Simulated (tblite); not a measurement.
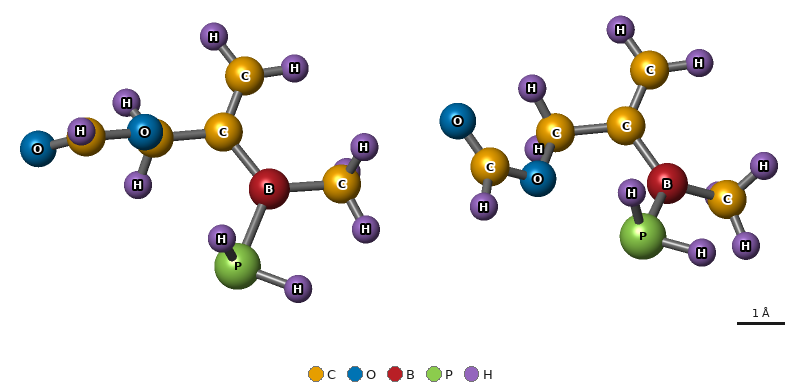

Two geometries of C₅H₁₀BO₂P, drawn at one scale. One is the start of a relaxation, the other its converged end. A ball-and-stick model, seen at a tilt.

These are results of GFN2-xTB geometry optimisation, gas phase in tblite 0.8.0, not measurements. 

> Which of the two is the end point?

The right one is the relaxed one. The energy falls by 0.758 eV in 247 geometry steps. An H atom moves most after the best rigid fit: 1.79 Å. Largest moves by element: H 1.79 Å, O 1.17 Å, P 1.09 Å, C 0.76 Å, B 0.24 Å. Near-neighbour distances that change, for instance: O–P 3.562 → 2.667 Å, C–O 1.393 → 1.319 Å, H–P 1.456 → 1.382 Å, C–O 1.265 → 1.195 Å. Bond angles that change, for instance: O–C–H 120.2° → 108.4°, O–C–O 120.4° → 127.0°, B–P–H 94.0° → 100.3°. Among other motions, groups turn about C–C by about 50°, C–O by about 45°, B–C by about 40°. The run took 7.7 s on 1 thread of Intel(R) Xeon(R) Processor @ 2.50GHz, on a shared host.
